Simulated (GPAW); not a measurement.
## FeGe (P6/mmm): the Ge K absorption edge

Aim: the near-edge shape at the Ge K edge of FeGe (P6/mmm), and what the core hole does to it.

Program: GPAW 26.7.0. Level of theory: X-ray absorption from dipole matrix elements to empty bands, plane-wave PAW LDA. Results are calculated unless marked as measured.

## (1) The structure

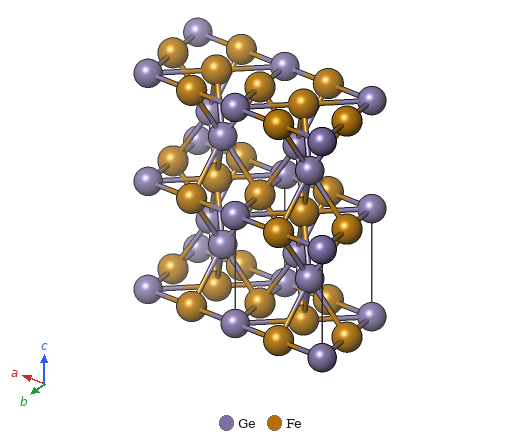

The cell as given, from a free direction (germanium purple, iron orange). 2×1×2 cells are drawn. Some periodic images of atoms are drawn too.

As a file:

```xyz
6
Lattice="4.9976 0.0000 0.0000 -2.4988 4.3281 0.0000 0.0000 0.0000 4.1158" Properties=species:S:1:pos:R:3 pbc="T T T"
Ge    2.4988    1.4427    2.0579
Ge    0.0000    2.8854    2.0579
Ge    0.0000    0.0000    0.0000
Fe   -1.2494    2.1640    0.0000
Fe    1.2494    2.1640    0.0000
Fe    2.4988    0.0000    0.0000
```

## (2) Ground state of the crystal

A plain self-consistent run shows whether there is a gap and which moments survive; both decide the set-up of the core-hole run.

scf.py reads:

```python
import numpy as np
from ase import Atoms
from ase.parallel import parprint, paropen
from gpaw import GPAW, PW, FermiDirac, Mixer, MixerDif, setup_paths
from gpaw.test import gen
setup_paths.insert(0, '.')
gen('Ge', name='nch1s', xcname='LDA', corehole=(1, 0, 0), write_xml=True)
from gpaw.mpi import world
world.barrier()

atoms = Atoms('Ge3Fe3',
    cell=[[4.99760234, 0, 0],
     [-2.49880117, 4.32805058, 0],
     [0, 0, 4.11576135]],
    scaled_positions=[[0.66666667, 0.33333333, 0.5],
     [0.33333333, 0.66666667, 0.5],
     [0, 0, 0],
     [0, 0.5, 0],
     [0.5, 0.5, 0],
     [0.5, 0, 0]],
    magmoms=[0.0, 0.0, 0.0, 4.0, 4.0, 4.0],
    pbc=True)
atoms.calc = calc = GPAW(legacy_gpaw=True, mode=PW(430, force_complex_dtype=True), xc='LDA', setups={0: 'nch1s'},
    kpts={'size': (6, 6, 6), 'gamma': True}, occupations=FermiDirac(0.05),
    charge=0, mixer=MixerDif(0.05, 8, 50), maxiter=150,
    convergence={'density': 0.0001, 'eigenstates': 1e-6}, txt='scf.txt')
energy = atoms.get_potential_energy() + calc.get_reference_energy()
ef = calc.get_fermi_level()
out = dict(energy=energy, fermi=ef, forces=atoms.get_forces().tolist(), magmoms=atoms.get_magnetic_moments().tolist())
parprint(f'all-electron energy {energy:.4f} eV, Fermi level {ef:.4f} eV')
ev = np.array([[calc.get_eigenvalues(k, s) for k in range(len(calc.get_ibz_k_points()))] for s in range(calc.get_number_of_spins())])
out['homo'], out['lumo'], out['counts'] = ev[ev < ef].max(), ev[ev > ef].min(), sorted(set((ev < ef).sum((0, 2)).tolist()))
out['filled'] = (ev[:, 0] < ef).sum(1).tolist()
import json
with paropen('out.json', 'w') as f:
    json.dump(out, f)
```

On the command line:

```bash
$ OMP_NUM_THREADS=1 mpirun -n 4 gpaw python scf.py
```

Numbers of over 12 decimals in the logs are rounded to 6 here.

What it wrote:

```text
Input parameters:
  convergence: {density: 0.0001,
                eigenstates: 1e-06}
  kpts: {gamma: True,
         size: (6, 6, 6)}
  maxiter: 150
  mixer: {backend: pulay,
          beta: 0.05,
          method: difference,
          nmaxold: 8,
          weight: 50}
  mode: {ecut: 430.0,
         force_complex_dtype: True,
         name: pw}
  occupations: {fixmagmom: False,
                name: fermi-dirac,
                width: 0.05}
  setups: {0: nch1s}

Initialize ...

[... PAW data sets ...]

Reference energy: -274727.271257  # eV

Spin-polarized calculation.
Initial magnetic moment: 12.000000

[... convergence settings ...]
Symmetries present (total): 4
  [... symmetry matrices ...]

216 k-points: 6 x 6 x 6 Monkhorst-Pack grid + [1/12,1/12,1/12]
52 k-points in the irreducible part of the Brillouin zone
       k-points in crystal coordinates                weights
   0:     0.00000000    0.00000000    0.00000000          1/216
   1:     0.00000000    0.00000000    0.16666667          2/216
   2:     0.00000000    0.00000000    0.33333333          2/216
   3:     0.00000000    0.00000000    0.50000000          1/216
   4:     0.00000000    0.16666667    0.00000000          2/216
   5:     0.00000000    0.16666667    0.16666667          4/216
   6:     0.00000000    0.16666667    0.33333333          4/216
   7:     0.00000000    0.16666667    0.50000000          2/216
   8:     0.00000000    0.33333333    0.00000000          2/216
   9:     0.00000000    0.33333333    0.16666667          4/216
          ...
  51:     0.50000000    0.50000000    0.50000000          2/216

Wave functions: Plane wave expansion
  Cutoff energy: 430.000 eV
  Number of coefficients (min, max): 1782, 1831
  Pulay-stress correction: 0.000000 eV/Ang^3 (de/decut=0.000000)
  Using FFTW library
  Wavefunction extrapolation:
    Improved wavefunction reuse through dual PAW basis

Occupation numbers: Fermi-Dirac:
  width: 0.0500  # eV

Eigensolver
   Davidson(niter=2)

Densities:
  Coarse grid: 24*24*20 grid
  Fine grid: 48*48*40 grid
  Total Charge: 0.000000

Density mixing:
  Method: difference
  Backend: pulay
  Linear mixing parameter: 0.05
  old densities: 8
  Width of damping distribution: 1.1
  Damping of long wavelength oscillations: 50

[... Hamiltonian set-up ...]
Number of atoms: 6
Number of atomic orbitals: 39
Number of bands in calculation: 33
Number of valence electrons: 36
Bands to converge: occupied

... initialized

Initializing position-dependent things.

Density initialized from atomic densities
Creating initial wave functions:
  33 bands from LCAO basis set

            Ge
                 Ge

        Fe    Fe

          Ge    Fe

Atomic positions and initial magnetic moments

Positions:
   0 Ge     2.498801    1.442684    2.057881    ( 0.0000,  0.0000,  0.0000)
   1 Ge    -0.000000    2.885367    2.057881    ( 0.0000,  0.0000,  0.0000)
   2 Ge     0.000000    0.000000    0.000000    ( 0.0000,  0.0000,  0.0000)
   3 Fe    -1.249401    2.164025    0.000000    ( 0.0000,  0.0000,  4.0000)
   4 Fe     1.249401    2.164025    0.000000    ( 0.0000,  0.0000,  4.0000)
   5 Fe     2.498801    0.000000    0.000000    ( 0.0000,  0.0000,  4.0000)

Unit cell:
           periodic     x           y           z      points  spacing
  1. axis:    yes    4.997602    0.000000    0.000000    24     0.1803
  2. axis:    yes   -2.498801    4.328051    0.000000    24     0.1803
  3. axis:    yes    0.000000    0.000000    4.115761    20     0.2058

  Lengths:   4.997602   4.997602   4.115761
  Angles:   90.000000  90.000000 120.000000

Effective grid spacing dv^(1/3) = 0.1977

iter:   1   -46.674529                   +12.0216
iter:   2   -47.870531   -0.49  -1.05    +7.8625
iter:   3   -47.326267   -0.66  -1.06    +4.7063
iter:   4   -47.540651   -1.58  -1.22    +4.3277
iter:   5   -46.813494   -1.42  -1.18    +4.1582
iter:   6   -47.028169   -1.66  -1.88    +4.0790
iter:   7   -47.236670   -2.09  -1.46    +4.0779
iter:   8   -46.853989   -1.84  -1.33    +4.0578
iter:   9   -46.829454   -2.82  -1.84    +4.0147
iter:  10   -46.816400   -2.71  -2.04    +3.9876
iter:  11   -46.815553c  -3.43  -2.40    +3.9855
iter:  12   -46.815393c  -4.34  -2.50    +3.9621
iter:  13   -46.813320c  -4.04  -2.50    +3.9520
iter:  14   -46.812442c  -4.36  -2.69    +3.9555
iter:  15   -46.812497c  -5.06  -3.25    +3.9494
iter:  16   -46.812423c  -5.14  -3.16    +3.9697
iter:  17   -46.812409c  -5.61  -3.58    +3.9714
iter:  18   -46.812411c  -6.14c -4.06c   +3.9712

Converged after 18 iterations.

Dipole moment: (-0.000000, 0.000000, -0.000000) |e|*Ang

Total magnetic moment: (0.000000, 0.000000, 3.971167)
Local magnetic moments:
   0 Ge ( 0.000000,  0.000000, -0.030302)
   1 Ge ( 0.000000,  0.000000, -0.030302)
   2 Ge ( 0.000000,  0.000000, -0.048354)
   3 Fe ( 0.000000,  0.000000,  1.378707)
   4 Fe ( 0.000000,  0.000000,  1.378707)
   5 Fe ( 0.000000,  0.000000,  1.378982)

Energy contributions relative to reference atoms: (reference = -274727.271257)

Kinetic:        +41.373927
Potential:      -35.056887
External:        +0.000000
XC:             -53.531930
Entropy (-ST):   -0.036438
Local:           +0.420698
SIC:             +0.000000
--------------------------
Free energy:    -46.830630
Extrapolated:   -46.812411

Spin contamination: 0.298302 electrons
Showing only first 2 kpts
                      Up                     Down
 Kpt  Band  Eigenvalues  Occupancy  Eigenvalues  Occupancy
  0    16      7.65028    1.00000      9.05714    0.00114
  0    17      7.69749    1.00000      9.16893    0.00012
  0    18      7.69785    1.00000      9.16932    0.00012
  0    19      8.57821    0.94273      9.65306    0.00000

  1    16      7.64210    1.00000      9.04613    0.00142
  1    17      7.67911    1.00000      9.14241    0.00021
  1    18      7.67946    1.00000      9.14280    0.00021
  1    19      8.65824    0.76859      9.45951    0.00000

Fermi level: 8.71826

No gap
No difference between direct/indirect transitions

Forces in eV/Ang:
  0 Ge    0.00000    0.00003    0.00000
  1 Ge    0.00000   -0.00003    0.00000
  2 Ge    0.00000    0.00000    0.00000
  3 Fe    0.00000    0.00000    0.00000
  4 Fe   -0.00000    0.00000    0.00000
  5 Fe    0.00000   -0.00000    0.00000
Scalar-relativistic atomic LDA calculation for Ge (Germanium, Z=32)
Core hole in 1s state (1s occupation: 2.0)
600 radial gridpoints.
|------------------------------------------------|
|------------------------------------------------|
[... the atom generator's iteration count ...]

Energy contributions:
-------------------------
Kinetic:    +2131.696277
XC:           -76.507741
Potential:  -4150.554705
-------------------------
Total:      -2095.366170

state      eigenvalue         ekin         rmax
-----------------------------------------------
1s^2.0 :  -401.842866   515.090131        0.031
2s^2.0 :   -50.305902    98.964053        0.176
2p^6.0 :   -44.029760    96.564637        0.141
3s^2.0 :    -6.161413    22.614711        0.543
3p^6.0 :    -4.240727    20.252387        0.543
3d^10.0:    -1.086330    14.971427        0.502
4s^2.0 :    -0.438785     2.517022        1.731
4p^2.0 :    -0.148734     1.354017        2.197
-----------------------------------------------
(units: Bohr and Hartree)

Generating PAW setup
Kinetic energy of the core from tauc = 2147.271331
Cutoffs:
rc(s)=1.900
rc(p)=1.900
rc(d)=1.900
rc(vbar)=1.710
rc(comp)=1.900
rc(nct)=1.900

Kinetic energy of the core states: 2123.954199
Charge: 0.0
Core electrons: 28.0
Valence electrons: 4.0
Pseudo-core charge: 2.362372
Shape function alpha=2.770
Pseudo-electron charge 6.607509
state    eigenvalue         norm
--------------------------------
4s(2) :    -0.438785     1.111852
*s    :     0.561215
4p(2) :    -0.148734     1.010717
*p    :     0.851266
*d    :     0.000000
--------------------------------

Diagonalizing with gridspacing h=0.050

state   all-electron     PAW
-------------------------------
4s:      -0.438785    -0.439067
4p:      -0.148734    -0.148919
*d:                    0.033272
*f:                    0.068661
-------------------------------
all-electron energy -274774.0837 eV, Fermi level 8.7183 eV
```

Wall time 21 s (4 MPI ranks of Intel Xeon 6975P-C (Granite Rapids), shared host); peak memory 0.27 GiB; 85 s of CPU time.

The mesh shows no gap, so the system is treated as a metal and the core electron is put at the Fermi level (neutral cell).

Site moments (μB): -0.03, -0.03, -0.05, 1.38, 1.38, 1.38.

## (3) Spectrum without a core hole, Ge atom 1

Without a hole the spectrum is the empty density of states of the right symmetry on the absorber, weighted by matrix elements. It needs only the small cell and serves as the baseline. The data set with a hole of occupation 0 only carries the core orbital.

The absorber has 6 Fe at 2.51 Å and 3 Ge at 2.89 Å (9-fold, site symmetry -6m2).

xas.py reads:

```python
import numpy as np
from ase import Atoms
from ase.parallel import parprint, paropen
from gpaw import GPAW, PW, FermiDirac, Mixer, MixerDif, setup_paths
from gpaw.test import gen
setup_paths.insert(0, '.')
gen('Ge', name='nch1s', xcname='LDA', corehole=(1, 0, 0), write_xml=True)
from gpaw.mpi import world
world.barrier()

atoms = Atoms('Ge3Fe3',
    cell=[[4.99760234, 0, 0],
     [-2.49880117, 4.32805058, 0],
     [0, 0, 4.11576135]],
    scaled_positions=[[0.66666667, 0.33333333, 0.5],
     [0.33333333, 0.66666667, 0.5],
     [0, 0, 0],
     [0, 0.5, 0],
     [0.5, 0.5, 0],
     [0.5, 0, 0]],
    magmoms=[0.0, 0.0, 0.0, 4.0, 4.0, 4.0],
    pbc=True)
atoms.calc = calc = GPAW(legacy_gpaw=True, mode=PW(430, force_complex_dtype=True), xc='LDA', setups={0: 'nch1s'},
    kpts={'size': (8, 8, 8), 'gamma': True}, occupations=FermiDirac(0.1),
    charge=0, mixer=MixerDif(0.05, 8, 50), maxiter=150,
    convergence={'density': 0.0001, 'eigenstates': 1e-6}, txt='scf.txt')
energy = atoms.get_potential_energy() + calc.get_reference_energy()
ef = calc.get_fermi_level()
out = dict(energy=energy, fermi=ef, forces=atoms.get_forces().tolist(), magmoms=atoms.get_magnetic_moments().tolist())
parprint(f'all-electron energy {energy:.4f} eV, Fermi level {ef:.4f} eV')
ev = np.array([[calc.get_eigenvalues(k, s) for k in range(len(calc.get_ibz_k_points()))] for s in range(calc.get_number_of_spins())])
out['homo'], out['lumo'], out['counts'] = ev[ev < ef].max(), ev[ev > ef].min(), sorted(set((ev < ef).sum((0, 2)).tolist()))
out['filled'] = (ev[:, 0] < ef).sum(1).tolist()

from ase.units import Ha
from gpaw.xas import dipole_matrix_elements
nb = int(calc.get_number_of_electrons() / 2) + 71
top, nb = nb, nb + 8 + nb // 12
nscf = calc.fixed_density(kpts={'size': (4, 4, 4), 'gamma': True}, nbands=nb,
    convergence={'bands': top, 'eigenstates': 5e-3}, maxiter=60, txt='nscf.txt')
cell = atoms.cell.array
ops = [cell.T @ U.T @ np.linalg.inv(cell.T) for U in nscf.wfs.kd.symmetry.op_scc]
E = np.arange(-25, 34, 0.1)
fwhm = np.interp(E, [4, 25], [1.96, 3.5])
Y, X, zero, highest = 0, 0, 1e9, 1e9
for spin in range(nscf.get_number_of_spins()):
    wfs = nscf.wfs
    mine = wfs.bd.get_slice()  # this rank's bands
    A = dipole_matrix_elements(wfs.setups[0])
    eps = np.zeros((wfs.kd.nibzkpts, nb))
    d = np.zeros((3, A.shape[1], wfs.kd.nibzkpts, nb), complex)
    for kpt in wfs.kpt_u:
        if kpt.s == spin and 0 in kpt.P_ani:
            eps[kpt.k, mine] = kpt.eps_n * Ha
            d[:, :, kpt.k, mine] = (kpt.weight * wfs.nspins / 2) ** 0.5 * np.inner(A, kpt.P_ani[0])
    world.sum(eps)
    world.sum(d)
    T = np.einsum('amkn,bmkn->abkn', d, d.conj()).real
    T = sum(np.einsum('ai,ijkn,bj->abkn', R, T, R) for R in ops) / len(ops)
    empty = eps > ef
    zero, highest = min(zero, eps[empty].min()), min(highest, eps[:, top - 1].min())
    lines = [(eps, T, empty)] if spin == 0 else lines + [(eps, T, empty)]
for eps, T, empty in lines:
    f = np.einsum('aakn->akn', T).reshape(3, -1)
    x = eps.ravel() - zero
    w = np.interp(x, E, fwhm) / 2.35482
    g = np.exp(-0.5 * ((E[:, None] - x) / w) ** 2) / (w * (2 * np.pi) ** 0.5)
    Y = Y + (f * empty.ravel()) @ g.T
    X = X + (f * ~empty.ravel()) @ g.T
out.update(E=E.round(2).tolist(), xas=Y.tolist(), xes=X.tolist(), zero=zero, valid=highest - zero, nk=len(eps), nb=nb)
for i in range(0, len(E), 10):
    parprint(f'{E[i]:7.2f}', *(f'{v:10.3e}' for v in Y[:, i]))
import json
with paropen('out.json', 'w') as f:
    json.dump(out, f)
```

On the command line:

```bash
$ OMP_NUM_THREADS=1 mpirun -n 4 gpaw python xas.py
```

What it wrote:

```text
Input parameters:
  convergence: {density: 0.0001,
                eigenstates: 1e-06}
  kpts: {gamma: True,
         size: (8, 8, 8)}
  maxiter: 150
  mixer: {backend: pulay,
          beta: 0.05,
          method: difference,
          nmaxold: 8,
          weight: 50}
  mode: {ecut: 430.0,
         force_complex_dtype: True,
         name: pw}
  occupations: {fixmagmom: False,
                name: fermi-dirac,
[...]
4s:      -0.438785    -0.439067
4p:      -0.148734    -0.148919
*d:                    0.033272
*f:                    0.068661
-------------------------------
all-electron energy -274774.0574 eV, Fermi level 8.7049 eV
 -25.00 8.072e-205 8.021e-205 3.501e-205
 -24.00 1.883e-189 1.871e-189 8.201e-190
 -23.00 1.038e-174 1.032e-174 4.544e-175
 -22.00 1.354e-160 1.347e-160 5.956e-161
[...]
32.00  2.144e-07  2.144e-07  1.958e-07
  33.00  2.226e-07  2.226e-07  2.028e-07
[key lines of the parts left out:]
Converged after 18 iterations.
Dipole moment: (-0.000000, 0.000000, -0.000000) |e|*Ang
Free energy:    -46.874269
Fermi level: 8.70485
```

It took 51 s on 4 MPI ranks; peak memory 0.38 GiB.

The Ge K spectrum, Ge atom 1, no core hole (energy from the lowest empty level; intensity scaled to a mean of 1 over the first 20 eV; polarised curves are means over the symmetry-equivalent atoms):

```
E (eV)  isotropic  ε ⊥ c  ε ∥ c
  -2.0       0.01   0.01   0.00
  -0.5       0.19   0.23   0.11
   1.0       0.67   0.81   0.39
   2.5       1.12   1.35   0.68
   4.0       1.86   2.39   0.78
   5.5       1.26   1.56   0.66
   7.0       0.58   0.51   0.73
   8.5       0.83   0.59   1.31
  10.0       1.13   0.96   1.48
  11.5       1.05   0.87   1.42
  13.0       1.04   0.82   1.48
  14.5       0.91   0.87   1.00
  16.0       0.88   0.88   0.87
  17.5       0.88   0.83   0.97
  19.0       0.88   0.85   0.94
  20.5       0.89   0.96   0.76
  22.0       0.87   0.96   0.71
  23.5       0.79   0.83   0.71
  25.0       0.75   0.75   0.74
  26.5       0.78   0.79   0.77
  28.0       0.79   0.81   0.75
  29.5       0.76   0.76   0.75
  31.0       0.72   0.73   0.69
```

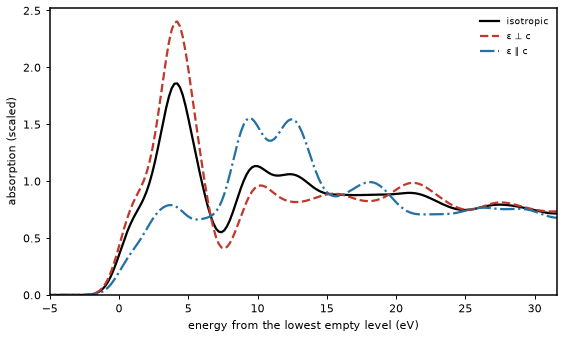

The Ge K edge, Ge atom 1, no core hole: main maxima at 4.2, 9.8 and 27.4 eV.

Main maxima below 30 eV (height): 4.2 eV (1.86), 9.8 eV (1.13) and 27.4 eV (0.79). A K edge sees empty p states on the absorber.

The same matrix elements for filled bands give the Ge K emission of Ge atom 1 (ground-state approximation; energy from the lowest empty level, largest value 1):

```
E (eV)  emission
 -24.0      0.00
 -22.5      0.00
 -21.0      0.00
 -19.5      0.00
 -18.0      0.00
 -16.5      0.00
 -15.0      0.00
 -13.5      0.00
 -12.0      0.01
 -10.5      0.03
  -9.0      0.05
  -7.5      0.05
  -6.0      0.32
  -4.5      0.86
  -3.0      0.97
  -1.5      0.52
   0.0      0.15
   1.5      0.01
   3.0      0.00
```

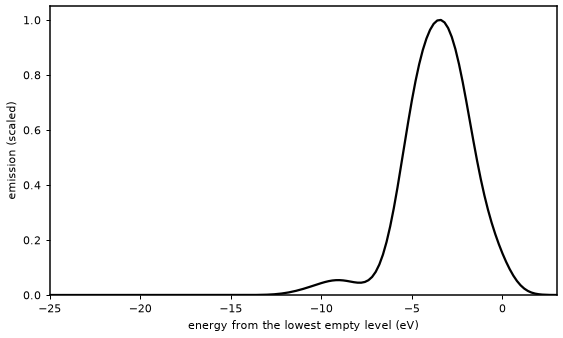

X-ray emission from the filled bands.

Emission maxima: -3.4 eV (1.00).

[end of part 1 of 4]

[Banner, clock and machine lines of the logs are left out without a mark of their own.]

[Logs are printed without paths, hosts, clocks, repeated set-up lines and the standing remarks that a program may print on its own settings, such as how far it seeks lower states.]

[Hosts, paths, dates, database ids (printed as entryN), source tags and the programs' standing remarks are cut or masked in the printed files.]

[Lists of maxima count a maximum above −3 eV only where it reaches 4 % of the highest in the window and stands out from its surroundings by 2 % of it (1.5 % where it reaches 55 %); shoulders and weaker maxima are passed over, and of the rest the first, up to two pre-edge ones and the few strongest are named.]
